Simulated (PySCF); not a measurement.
# C₇H₄FN: runs on many settings

Aim: see how C₇H₄FN (`N#C/C=C1/C=CC=C1F`) answers to the choice of functional, basis, grid and SCF options.

Programs: PySCF 2.14.0, with density-fitted response routines of our own. Each step states its level of theory. These are calculated values for one molecule in the gas phase, unless marked as measured. Atoms are numbered from 0 throughout.

## (1) The starting structure

13 atoms, charge 0, multiplicity 1; geometry from: GFN2-xTB.

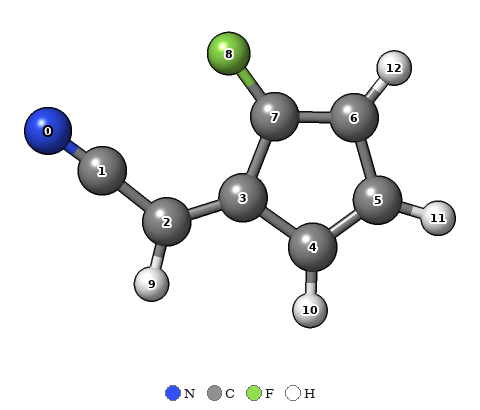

The starting geometry (nitrogen blue, carbon grey, fluorine green, hydrogen white), atoms numbered.

## (2) Nuclear shieldings: PBE0/pcSseg-1

What the job is given:

```
{"job": {"kind": "nmr", "xc": "PBE0", "basis": "pcSseg-1"}, "charge": 0, "multiplicity": 1}
N      3.643261     0.676400     0.296573
C      2.682241     0.050194     0.314774
C      1.532590    -0.755753     0.349309
C      0.287137    -0.308451     0.100224
C     -0.946341    -1.085358     0.119095
C     -1.967899    -0.264566    -0.183224
C     -1.465311     1.086022    -0.416142
C     -0.134240     1.053790    -0.247378
F      0.722658     2.070796    -0.364119
H      1.703874    -1.796500     0.596437
H     -0.986336    -2.134129     0.342551
H     -3.007285    -0.526497    -0.252044
H     -2.068737     1.934539    -0.673785
```

Method: GIAO PBE0/pcSseg-1 NMR shielding, non-relativistic, gas phase.

The run is started by

```console
$ OMP_NUM_THREADS=1 python probes_run.py task.json out
```

This one command runs all jobs of the session in turn.

The log of the run:

```text
coarse grid: 12232 points
cycle   1  E = -422.9973937017  dE =  1.715e+00  |g| = 6.036e-01  |ddm| = 3.762e+00
cycle   2  E = -422.7916249238  dE =  2.058e-01  |g| = 1.147e+00  |ddm| = 1.497e+00
cycle   3  E = -423.0696300576  dE = -2.780e-01  |g| = 2.045e-01  |ddm| = 1.030e+00
cycle   4  E = -423.0776539669  dE = -8.024e-03  |g| = 6.853e-02  |ddm| = 1.939e-01
cycle   5  E = -423.0785424244  dE = -8.885e-04  |g| = 1.943e-02  |ddm| = 6.799e-02
cycle   6  E = -423.0786312564  dE = -8.883e-05  |g| = 5.289e-03  |ddm| = 2.393e-02
cycle   7  E = -423.0786357741  dE = -4.518e-06  |g| = 2.404e-03  |ddm| = 6.565e-03
final grid: 122544 points
cycle   8  E = -423.1383364334  dE = -3.176e-05  |g| = 6.450e-03  |ddm| = 4.154e-02
cycle   9  E = -423.1383272668  dE =  9.167e-06  |g| = 9.067e-03  |ddm| = 1.575e-02
cycle  10  E = -423.1383465323  dE = -1.927e-05  |g| = 1.787e-03  |ddm| = 8.906e-03
cycle  11  E = -423.1383472846  dE = -7.523e-07  |g| = 3.926e-04  |ddm| = 1.496e-03
cycle  12  E = -423.1383473083  dE = -2.377e-08  |g| = 2.116e-04  |ddm| = 4.644e-04
cycle  13  E = -423.1383473169  dE = -8.617e-09  |g| = 6.388e-05  |ddm| = 1.763e-04
cycle  14  E = -423.1383473177  dE = -7.983e-10  |g| = 1.909e-05  |ddm| = 6.211e-05
converged SCF energy = -423.1383473177

GIAO shielding tensors (ppm)
atom      isotropic    diamagn.    paramagn.     s11        s22        s33       span
  0 N      -81.735     339.737    -421.472   -225.905   -212.668    193.368    419.273
  1 C       66.327     259.015    -192.688    -47.285    -46.918    293.184    340.468
  2 C       76.037     247.815    -171.777    -12.300     76.016    164.396    176.696
  3 C       26.595     260.477    -233.882    -81.787     19.964    141.608    223.395
  4 C       66.873     249.032    -182.160    -32.126     88.057    144.688    176.814
  5 C       44.200     253.723    -209.523    -65.430     46.730    151.299    216.729
  6 C       68.688     256.593    -187.905    -14.552     76.242    144.373    158.925
  7 C       19.078     245.738    -226.661    -67.670     60.484     64.419    132.089
  8 F      312.942     473.507    -160.565    201.286    290.123    447.418    246.132
  9 H       25.939      28.331      -2.392     22.299     26.863     28.655      6.356
 10 H       26.135      31.357      -5.221     24.933     25.674     27.799      2.866
 11 H       25.240      30.565      -5.325     23.736     24.916     27.066      3.330
 12 H       25.808      30.924      -5.116     24.192     24.659     28.573      4.381
```

It took 19 s on 1 thread of Arm Neoverse V2, shared host; peak memory 0.77 GiB.

Shifts follow as δ = σ(reference) − σ, with reference shieldings (ppm) from runs at the same level and on the same kind of geometry: 1H TMS 31.72, 13C TMS 186.9, 19F CFCl3 170.9, 15N NH3 267.7. The references are single molecules in the gas phase, so shifts against H2O, NH3, PH3, H3PO4 or CFCl3 are not on the usual liquid scales and can be off by tens of ppm.

```
atoms                      environment  σ (ppm)  δ (ppm)  δ scaled to CDCl3
   C7  fully substituted alkene carbon     19.1    167.8              161.9
   C3  fully substituted alkene carbon     26.6    160.3              154.6
   C5                        alkene CH     44.2    142.7              137.4
   C1                   nitrile carbon     66.3    120.6              115.8
   C4                        alkene CH     66.9    120.1              115.3
   C6                        alkene CH     68.7    118.2              113.5
   C2                        alkene CH     76.0    110.9              106.3
  H11         hydrogen on an alkene CH    25.24     6.48               6.21
  H12         hydrogen on an alkene CH    25.81     5.91               5.68
   H9         hydrogen on an alkene CH    25.94     5.78               5.55
  H10         hydrogen on an alkene CH    26.14     5.58               5.37
   N0                 nitrile nitrogen    -81.7    349.5                  –
   F8                 vinylic fluorine    312.9   -142.0                  –
```

The scaled column applies a straight-line fit of computed shieldings to shifts measured in CDCl3, and one for carbons that bear F (root-mean-square error 0.16 ppm for H, 1.9 ppm for C).

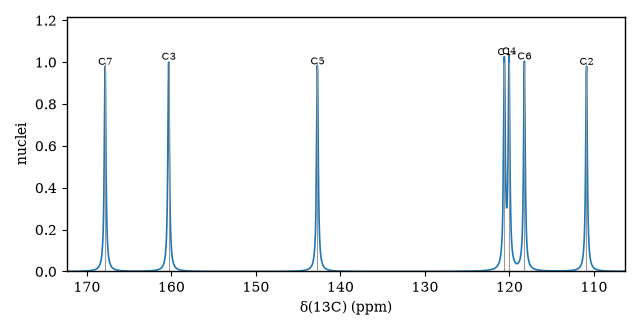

13C lines at the computed shifts, without couplings. Lines are broadened to a width of 0.23 ppm (Lorentzian).

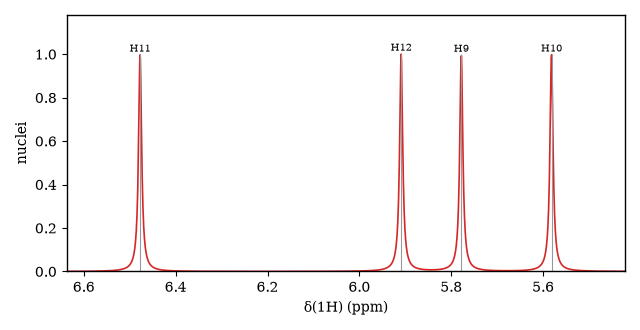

1H lines at the computed shifts, without couplings. Lines are broadened to a width of 0.01 ppm (Lorentzian).

Charges from the same density, by scheme (e):

```
atoms  Mulliken    IAO  Hirshfeld  ESP fit
   N0     -0.22  -0.21      -0.19    -0.45
   C1      0.12   0.14       0.08     0.51
   C2      0.03  -0.15       0.00    -0.49
   C3     -0.26   0.02       0.01     0.41
   C4     -0.03  -0.20      -0.07    -0.51
   C5     -0.06  -0.12      -0.03    -0.03
   C6     -0.10  -0.21      -0.07    -0.27
   C7      0.35   0.27       0.08     0.12
   F8     -0.25  -0.24      -0.06    -0.13
```

ESP fit charges:

N0 -0.45; C1 0.51; C2 -0.49; C3 0.41; C4 -0.51; C5 -0.03; C6 -0.27; C7 0.12; F8 -0.13; H9 0.25; H10 0.23; H11 0.16; H12 0.20

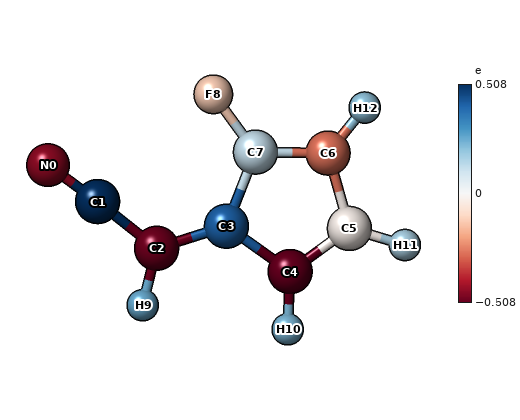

ESP fit charges, as colours on the atoms.

Mayer bond orders: N0–C1 2.97, C1–C2 1.08, C2–C3 1.65, C3–C4 1.05, C4–C5 1.72, C5–C6 1.07, C6–C7 1.74, C7–F8 0.98, C7–C3 1.04.

Ring of atoms C3, C4, C5, C6, C7: NICS(0) 3.1, NICS(1) 0.1, NICS(1)zz 8.0 ppm (means of both faces).

## (3) Excited states and response: PBE0/def2-SVPD

Settings changed since step 2:

```diff
@@ -1,2 +1,2 @@
-{"job": {"kind": "nmr", "xc": "PBE0", "basis": "pcSseg-1"}, "charge": 0, "multiplicity": 1}
+{"job": {"kind": "uv", "xc": "PBE0", "basis": "def2-SVPD", "nstates": 6, "ntriplets": 2}, "charge": 0, "multiplicity": 1}
 N      3.643261     0.676400     0.296573
```

Method: TDDFT PBE0/def2-SVPD, vertical, gas phase, core orbitals frozen in the response.

The log of the run:

```text
coarse grid: 12232 points
cycle   1  E = -422.7557332025  dE =  1.639e+00  |g| = 5.741e-01  |ddm| = 7.760e+00
cycle   2  E = -422.5570366699  dE =  1.987e-01  |g| = 1.105e+00  |ddm| = 2.678e+00
cycle   3  E = -422.8242289191  dE = -2.672e-01  |g| = 1.920e-01  |ddm| = 2.064e+00
cycle   4  E = -422.8315307837  dE = -7.302e-03  |g| = 6.602e-02  |ddm| = 3.655e-01
cycle   5  E = -422.8323940252  dE = -8.632e-04  |g| = 1.867e-02  |ddm| = 1.375e-01
cycle   6  E = -422.8324801329  dE = -8.611e-05  |g| = 5.403e-03  |ddm| = 5.936e-02
cycle   7  E = -422.8324850581  dE = -4.925e-06  |g| = 2.421e-03  |ddm| = 1.132e-02
final grid: 122544 points
cycle   8  E = -422.8918256170  dE = -2.817e-05  |g| = 6.142e-03  |ddm| = 1.518e-01
cycle   9  E = -422.8918157388  dE =  9.878e-06  |g| = 8.909e-03  |ddm| = 3.651e-02
cycle  10  E = -422.8918350291  dE = -1.929e-05  |g| = 1.810e-03  |ddm| = 2.181e-02
cycle  11  E = -422.8918358413  dE = -8.123e-07  |g| = 4.094e-04  |ddm| = 3.575e-03
cycle  12  E = -422.8918358709  dE = -2.953e-08  |g| = 1.786e-04  |ddm| = 9.326e-04
cycle  13  E = -422.8918358769  dE = -6.042e-09  |g| = 6.701e-05  |ddm| = 3.462e-04
cycle  14  E = -422.8918358778  dE = -9.239e-10  |g| = 1.972e-05  |ddm| = 1.389e-04
converged SCF energy = -422.8918358778

Static polarisability (au): isotropic 89.759, principal 48.800 78.705 141.772

Singlet excitations
state   eV       nm        f      main configurations
  1   2.4651    503.0   0.00244   H->L 0.99
  2   4.7977    258.4   0.55541   H-1->L 0.95
  3   5.0751    244.3   0.00007   H-2->L 0.98
  4   5.7239    216.6   0.00036   H-3->L 0.84, H-5->L 0.15
  5   6.1987    200.0   0.00090   H->L+1 0.92
  6   6.2132    199.5   0.00330   H-5->L 0.80, H-3->L 0.14

Triplet excitations (Tamm-Dancoff, eV): 1.6203 2.5995
```

It took 28 s on 1 thread of Arm Neoverse V2, shared host; peak memory 0.83 GiB.

Frontier orbitals and where they lie:

```
orbital      eV                      atoms
 HOMO−3  -10.53  N0 39 %, C1 11 %, F8 10 %
 HOMO−2   -9.91   N0 44 %, C1 32 %, C2 7 %
 HOMO−1   -8.27  C2 20 %, C3 18 %, N0 16 %
   HOMO   -6.94  C4 26 %, C7 21 %, C6 18 %
   LUMO   -3.32  C2 22 %, C3 14 %, C5 13 %
 LUMO+1    0.30  C1 22 %, N0 20 %, C2 19 %
 LUMO+2    0.91  C1 28 %, N0 17 %, C2 14 %
```

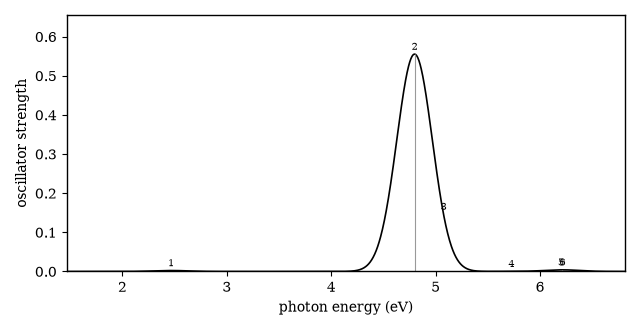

Absorption spectrum from the 6 singlet states computed; above the last one it falls off for lack of states. Lines are broadened to a width of 0.40 eV (Gaussian).

Ground-state properties from the same run:

```
           property  computed
  dipole moment (D)      4.78
polarisability (Å³)     13.30
 HOMO–LUMO gap (eV)      3.62
      −ε(HOMO) (eV)      6.94
```

## (4) Shielding tensors: PBE0/IGLO-II

Settings changed since step 3:

```diff
@@ -1,2 +1,2 @@
-{"job": {"kind": "uv", "xc": "PBE0", "basis": "def2-SVPD", "nstates": 6, "ntriplets": 2}, "charge": 0, "multiplicity": 1}
+{"job": {"kind": "nmr", "xc": "PBE0", "basis": "IGLO-II", "pop": false, "scf": {"max_cycle": 54}}, "charge": 2, "multiplicity": 1}
 N      3.643261     0.676400     0.296573
```

Method: GIAO PBE0/IGLO-II NMR shielding, non-relativistic, gas phase.

The log of the run:

```text
final grid: 122544 points
cycle   1  E = -422.1700963835  dE =  2.755e+00  |g| = 8.552e-01  |ddm| = 3.362e+00
cycle   2  E = -418.3414468868  dE =  3.829e+00  |g| = 3.018e+00  |ddm| = 2.400e+00
cycle   3  E = -422.2763810325  dE = -3.935e+00  |g| = 6.691e-01  |ddm| = 2.233e+00
cycle   4  E = -422.3817370755  dE = -1.054e-01  |g| = 1.855e-01  |ddm| = 4.059e-01
cycle   5  E = -422.3845187277  dE = -2.782e-03  |g| = 2.079e-01  |ddm| = 3.279e-01
cycle   6  E = -422.3940363400  dE = -9.518e-03  |g| = 5.671e-02  |ddm| = 1.643e-01
cycle   7  E = -422.3946442814  dE = -6.079e-04  |g| = 4.321e-02  |ddm| = 8.289e-02
cycle   8  E = -422.3950607480  dE = -4.165e-04  |g| = 2.402e-02  |ddm| = 2.589e-02
cycle   9  E = -422.3951997382  dE = -1.390e-04  |g| = 2.014e-02  |ddm| = 2.474e-02
cycle  10  E = -422.3952914956  dE = -9.176e-05  |g| = 1.303e-02  |ddm| = 1.904e-02
cycle  11  E = -422.3953638579  dE = -7.236e-05  |g| = 1.996e-03  |ddm| = 2.443e-02
cycle  12  E = -422.3953648176  dE = -9.597e-07  |g| = 1.194e-03  |ddm| = 1.873e-03
cycle  13  E = -422.3953652617  dE = -4.441e-07  |g| = 3.396e-04  |ddm| = 1.643e-03
cycle  14  E = -422.3953652004  dE =  6.130e-08  |g| = 5.097e-04  |ddm| = 5.930e-04
cycle  15  E = -422.3953653117  dE = -1.113e-07  |g| = 1.336e-04  |ddm| = 1.011e-03
cycle  16  E = -422.3953653188  dE = -7.086e-09  |g| = 5.306e-05  |ddm| = 2.229e-04
cycle  17  E = -422.3953653200  dE = -1.212e-09  |g| = 1.558e-05  |ddm| = 1.119e-04
cycle  18  E = -422.3953653200  dE = -5.411e-11  |g| = 9.885e-06  |ddm| = 3.913e-05
converged SCF energy = -422.3953653200

GIAO shielding tensors (ppm)
atom      isotropic    diamagn.    paramagn.     s11        s22        s33       span
  0 N     -424.070     330.473    -754.543   -624.287   -350.802   -297.121    327.166
  1 C       11.161     261.943    -250.783   -115.821    -16.564    165.866    281.687
  2 C      -34.929     251.915    -286.844   -115.465      3.116      7.561    123.027
  3 C      380.466     255.774     124.691    -58.144     75.164   1124.377   1182.521
  4 C      253.266     256.742      -3.476   -213.346    -65.801   1038.944   1252.290
  5 C      245.524     254.588      -9.064   -211.895    -56.896   1005.363   1217.258
  6 C      288.164     257.397      30.767    -95.044     28.954    930.581   1025.626
  7 C      177.843     255.701     -77.857   -222.598    -53.659    809.787   1032.384
  8 F     -201.225     468.105    -669.330   -602.870   -194.827    194.022    796.892
  9 H       -9.775      25.759     -35.534    -78.925     23.778     25.822    104.747
 10 H      -55.998      28.694     -84.693   -206.876     12.371     26.510    233.386
 11 H      -48.724      26.404     -75.127   -185.220     13.508     25.541    210.760
 12 H      -41.239      26.640     -67.879   -170.483     20.333     26.433    196.916
```

It took 28 s on 1 thread of Arm Neoverse V2, shared host; peak memory 0.86 GiB.

The run ended normally, but its values are not to be used for the molecule: the charge was changed to 2, at the geometry of the original. Its HOMO lies at -18.86 eV, against -6.92 eV in step 2 (PBE0/pcSseg-1), a different level, so the two don't compare directly.

## (5) Shielding tensors: PBE0/def2-SVP

Settings changed since step 4:

```diff
@@ -1,2 +1,2 @@
-{"job": {"kind": "nmr", "xc": "PBE0", "basis": "IGLO-II", "pop": false, "scf": {"max_cycle": 54}}, "charge": 2, "multiplicity": 1}
+{"job": {"kind": "nmr", "xc": "PBE0", "basis": "def2-SVP", "pop": true, "scf": {"damp": 0.1}}, "charge": 0, "multiplicity": 1}
 N      3.643261     0.676400     0.296573
```

Level: GIAO PBE0/def2-SVP NMR shielding, non-relativistic, gas phase.

The log of the run:

```text
damping 0.10 in the first 6 cycles
final grid: 122544 points
cycle   1  E = -422.7887491917  dE =  1.647e+00  |g| = 6.097e-01  |ddm| = 4.560e+00
cycle   2  E = -422.6487538557  dE =  1.400e-01  |g| = 9.998e-01  |ddm| = 1.388e+00
cycle   3  E = -422.1424486485  dE =  5.063e-01  |g| = 1.763e+00  |ddm| = 2.125e+00
cycle   4  E = -417.9249339806  dE =  4.218e+00  |g| = 3.501e+00  |ddm| = 4.354e+00
cycle   5  E = -398.5134766290  dE =  1.941e+01  |g| = 7.420e+00  |ddm| = 1.204e+01
cycle   6  E = -342.4768614657  dE =  5.604e+01  |g| = 1.437e+01  |ddm| = 7.134e+01
cycle   7  E = -281.6859319174  dE =  6.079e+01  |g| = 1.414e+01  |ddm| = 7.725e+01
cycle   8  E = -329.5137714347  dE = -4.783e+01  |g| = 1.144e+01  |ddm| = 5.770e+01
cycle   9  E = -346.2743139063  dE = -1.676e+01  |g| = 1.103e+01  |ddm| = 8.561e+01
cycle  10  E = -392.4422767145  dE = -4.617e+01  |g| = 6.796e+00  |ddm| = 7.515e+01
cycle  11  E = -406.1625810179  dE = -1.372e+01  |g| = 5.989e+00  |ddm| = 3.399e+01
cycle  12  E = -422.3640486998  dE = -1.620e+01  |g| = 1.336e+00  |ddm| = 1.493e+01
cycle  13  E = -422.3971440246  dE = -3.310e-02  |g| = 1.335e+00  |ddm| = 3.369e+00
cycle  14  E = -422.8509168144  dE = -4.538e-01  |g| = 2.972e-01  |ddm| = 1.701e+00
cycle  15  E = -422.8574792760  dE = -6.562e-03  |g| = 2.443e-01  |ddm| = 4.879e-01
cycle  16  E = -422.8716115842  dE = -1.413e-02  |g| = 7.322e-02  |ddm| = 2.882e-01
cycle  17  E = -422.8730220003  dE = -1.410e-03  |g| = 2.182e-02  |ddm| = 8.357e-02
cycle  18  E = -422.8730815456  dE = -5.955e-05  |g| = 1.815e-02  |ddm| = 3.260e-02
cycle  19  E = -422.8731508233  dE = -6.928e-05  |g| = 4.612e-03  |ddm| = 1.736e-02
cycle  20  E = -422.8731558609  dE = -5.038e-06  |g| = 1.280e-03  |ddm| = 5.707e-03
cycle  21  E = -422.8731562416  dE = -3.807e-07  |g| = 6.973e-04  |ddm| = 2.048e-03
cycle  22  E = -422.8731563604  dE = -1.188e-07  |g| = 2.594e-04  |ddm| = 1.131e-03
cycle  23  E = -422.8731563800  dE = -1.965e-08  |g| = 1.189e-04  |ddm| = 4.031e-04
cycle  24  E = -422.8731563833  dE = -3.262e-09  |g| = 5.717e-05  |ddm| = 2.480e-04
cycle  25  E = -422.8731563842  dE = -8.849e-10  |g| = 1.562e-05  |ddm| = 7.753e-05
converged SCF energy = -422.8731563842

GIAO shielding tensors (ppm)
atom      isotropic    diamagn.    paramagn.     s11        s22        s33       span
  0 N      -50.195     327.245    -377.440   -185.211   -167.415    202.042    387.253
  1 C       86.598     271.252    -184.654    -15.991    -15.850    291.634    307.625
  2 C       90.741     253.549    -162.808      8.334     86.882    177.006    168.671
  3 C       41.813     258.865    -217.052    -60.073     33.094    152.417    212.490
  4 C       82.459     250.263    -167.804    -10.247    101.389    156.234    166.480
  5 C       60.493     251.407    -190.913    -40.576     59.956    162.100    202.676
  6 C       84.280     253.565    -169.286      7.079     89.760    156.000    148.922
  7 C       37.391     250.831    -213.440    -45.103     77.505     79.771    124.874
  8 F      329.621     472.177    -142.556    225.529    298.215    465.117    239.588
  9 H       26.301      30.637      -4.336     22.815     26.968     29.120      6.305
 10 H       26.561      31.982      -5.421     25.480     25.751     28.451      2.971
 11 H       25.612      30.432      -4.820     23.972     25.354     27.511      3.538
 12 H       26.265      31.644      -5.378     24.562     25.240     28.994      4.432
```

Wall time 23 s (1 thread of Arm Neoverse V2, shared host); peak memory 0.72 GiB.

Key values: δ C7 158.8, C3 154.3, C5 135.7, C4 113.7, H11 6.19, H12 5.54 ppm.

(Part 1 of 2 ends here.)
